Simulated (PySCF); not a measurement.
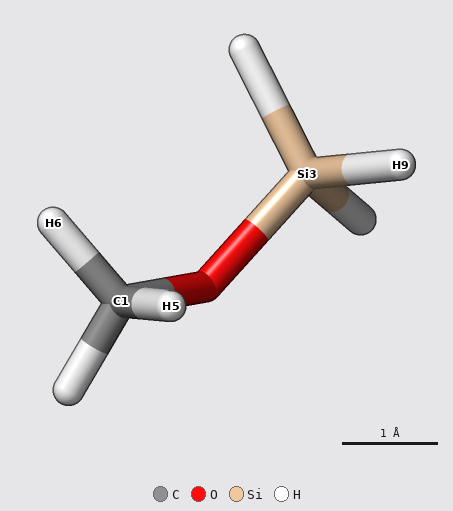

*The starting structure (stick view, seen at a tilt; atoms are numbered from 1 in the order of the input).*

Run report: CH₆OSi, geometry relaxation

System: CH₆OSi (2171-96-2), SMILES CO[SiH3].
Method: PBE0-D3(BJ)/def2-SVP geometry optimisation, gas phase (PySCF 2.14.0).

**Input file**
```
{"job": {"xc": "PBE0", "basis": "def2-SVP", "d3": "d3bj", "grid": 1, "kind": "geom"}, "charge": 0, "multiplicity": 1}
C      1.359986    -0.204492     0.063204
O      0.121813    -0.290343    -0.568549
Si    -1.336815     0.178030    -0.039974
H      2.115103    -0.608642    -0.612846
H      1.610321     0.833440     0.297932
H      1.365397    -0.782231     0.991075
H     -1.708746    -0.515425     1.197970
H     -2.133069    -0.216812    -1.188265
H     -1.366866     1.618463     0.236332
```

The first line tells a small driver script what to run in PySCF; the rest is the geometry in Å.

Launched with:
```bash
OMP_NUM_THREADS=1 python <driver script> task.json out
```

**The program's output**
```
step   0  E = -406.00418370  max force = 0.024364
step   1  E = -406.00865954  max force = 0.005186
step   2  E = -406.00890999  max force = 0.000667
step   3  E = -406.00893233  max force = 0.000216
step   4  E = -406.00893543  max force = 0.000058
optimisation converged
```

**Trajectory as extended XYZ (Å, eV, eV/Å), 5 frames, from step=0 to step=4**
```
9
Properties=species:S:1:pos:R:3:forces:R:3 step=0 energy=-11047.93657
C     1.3600   -0.2045    0.0632   -0.4511  -0.0133  -0.1750
O     0.1218   -0.2903   -0.5685    1.2529  -0.4016  -0.4602
Si   -1.3368    0.1780   -0.0400   -0.2633   0.0551   0.0325
H     2.1151   -0.6086   -0.6129    0.3188  -0.0934  -0.1020
H     1.6103    0.8334    0.2979    0.2334   0.3704   0.1161
H     1.3654   -0.7822    0.9911    0.1537  -0.2171   0.3736
H    -1.7087   -0.5154    1.1980   -0.2673  -0.3048   0.4900
H    -2.1331   -0.2168   -1.1883   -0.8477  -0.0123  -0.3436
H    -1.3669    1.6185    0.2363   -0.1293   0.6169   0.0687
9
Properties=species:S:1:pos:R:3:forces:R:3 step=1 energy=-11048.05836
C     1.3786   -0.1929    0.0968    0.1202   0.0027   0.0400
O     0.1833   -0.3173   -0.6111   -0.2667  -0.0157  -0.1154
Si   -1.3303    0.1522   -0.1001    0.0860   0.0218   0.0663
H     2.1982   -0.5871   -0.5269   -0.0351   0.0241   0.0416
H     1.6194    0.8603    0.3400   -0.0382  -0.0242  -0.0084
H     1.3717   -0.7673    1.0434   -0.0332   0.0215  -0.0256
H    -1.7185   -0.5729    1.1538    0.0248   0.0396  -0.0040
H    -2.3117   -0.1735   -1.1731    0.1255  -0.0362  -0.0265
H    -1.3706    1.6279    0.1633    0.0167  -0.0336   0.0321
9
Properties=species:S:1:pos:R:3:forces:R:3 step=2 energy=-11048.06518
C     1.3667   -0.1909    0.0939    0.0125  -0.0017   0.0046
O     0.1792   -0.3290   -0.6311   -0.0343  -0.0008  -0.0107
Si   -1.3215    0.1495   -0.0993    0.0016   0.0062   0.0205
H     2.1984   -0.5805   -0.5131   -0.0031   0.0026   0.0041
H     1.5905    0.8655    0.3346   -0.0109   0.0016  -0.0004
H     1.3459   -0.7594    1.0427   -0.0096   0.0045   0.0002
H    -1.7021   -0.5640    1.1631    0.0152   0.0011  -0.0177
H    -2.2825   -0.1870   -1.1843    0.0154   0.0033   0.0103
H    -1.3537    1.6225    0.1779    0.0130  -0.0167  -0.0110
9
Properties=species:S:1:pos:R:3:forces:R:3 step=3 energy=-11048.06579
C     1.3613   -0.1880    0.0955   -0.0079  -0.0029  -0.0072
O     0.1796   -0.3356   -0.6387    0.0111  -0.0020   0.0017
Si   -1.3176    0.1461   -0.1013   -0.0015  -0.0027  -0.0068
H     2.2000   -0.5757   -0.5024    0.0039  -0.0007  -0.0003
H     1.5758    0.8708    0.3333   -0.0006   0.0046   0.0006
H     1.3339   -0.7519    1.0467   -0.0007  -0.0002   0.0047
H    -1.6903   -0.5684    1.1616   -0.0001   0.0017   0.0013
H    -2.2813   -0.1891   -1.1831   -0.0049   0.0023   0.0047
H    -1.3407    1.6187    0.1730    0.0007   0.0000   0.0013
9
Properties=species:S:1:pos:R:3:forces:R:3 step=4 energy=-11048.06587
C     1.3602   -0.1870    0.0952   -0.0001  -0.0005   0.0004
O     0.1800   -0.3388   -0.6404    0.0030  -0.0014  -0.0005
Si   -1.3166    0.1443   -0.1020   -0.0013  -0.0007  -0.0003
H     2.2010   -0.5750   -0.4998    0.0006  -0.0004  -0.0005
H     1.5722    0.8731    0.3302    0.0002   0.0007  -0.0008
H     1.3320   -0.7479    1.0483    0.0005   0.0006   0.0008
H    -1.6874   -0.5682    1.1624   -0.0005   0.0002   0.0009
H    -2.2836   -0.1905   -1.1808   -0.0022   0.0005   0.0008
H    -1.3371    1.6171    0.1716   -0.0001   0.0009  -0.0007
```

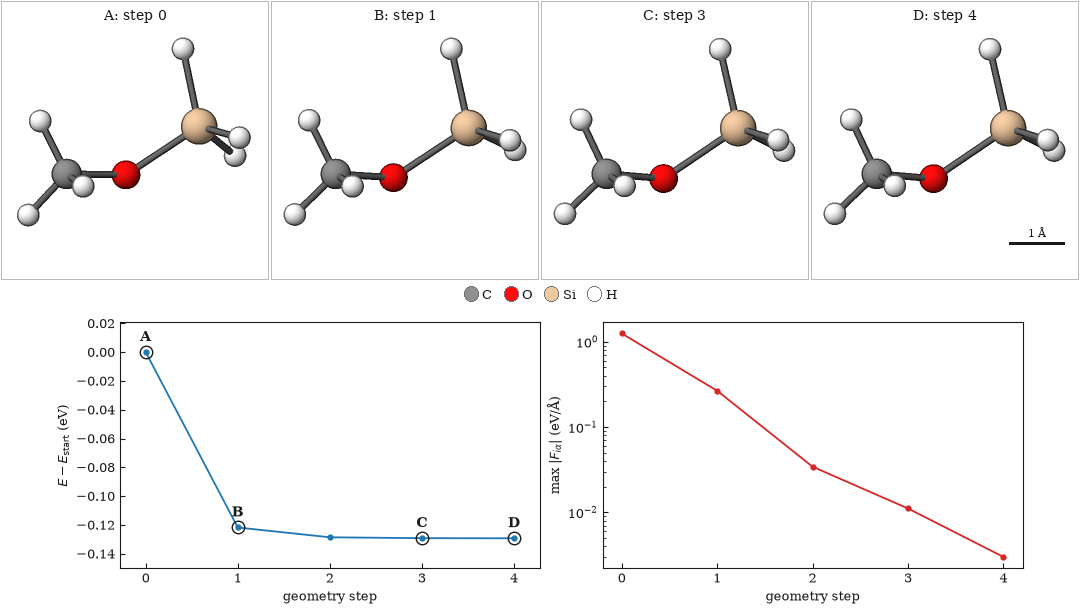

*Frames of the relaxation (ball-and-stick view, seen at a tilt) above the curves, on which the letters mark them (steps are counted from 0).*

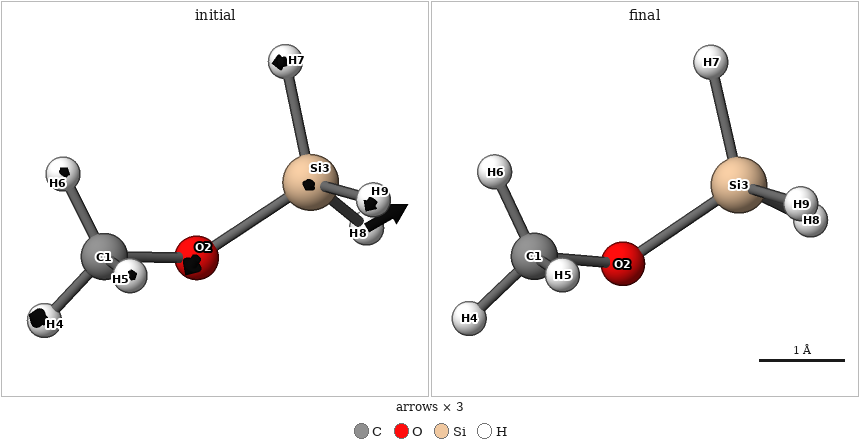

*Before (left) and after (right) the relaxation, at one scale (ball-and-stick view, seen at a tilt). The black arrows give the displacements, magnified 3 times.*

H8 moves most after the best rigid fit: 0.19 Å. Largest moves by element: H 0.19 Å, O 0.10 Å, Si 0.05 Å. C stays in place. Distances before and after: O2–Si3 1.621 → 1.662 Å, Si3–H8 1.452 → 1.487 Å, Si3–H7 1.467 → 1.498 Å, C1–H5 1.093 → 1.106 Å. Among the angles that change: O2–Si3–H8 99.0° → 106.6°, C1–O2–Si3 129.4° → 123.9°, H7–Si3–H8 113.6° → 110.1°. Over 4 geometry steps the energy falls by 0.129 eV. The largest force component goes from 1.3 to 0.003 eV/Å. (Atoms are counted from 1 in the order of the input.)

**Key numbers**

| quantity | value |
| --- | --- |
| outcome | converged |
| total energy | −406.008935 hartree |
| dipole moment | 1.11 D |
| point group | Cs |
| hardware | 1 CPU thread, shared host |
| wall time | 7 s |
| peak memory | 0.33 GiB |

Hardware: one thread of AMD EPYC 7B13. The machine was shared with other jobs.
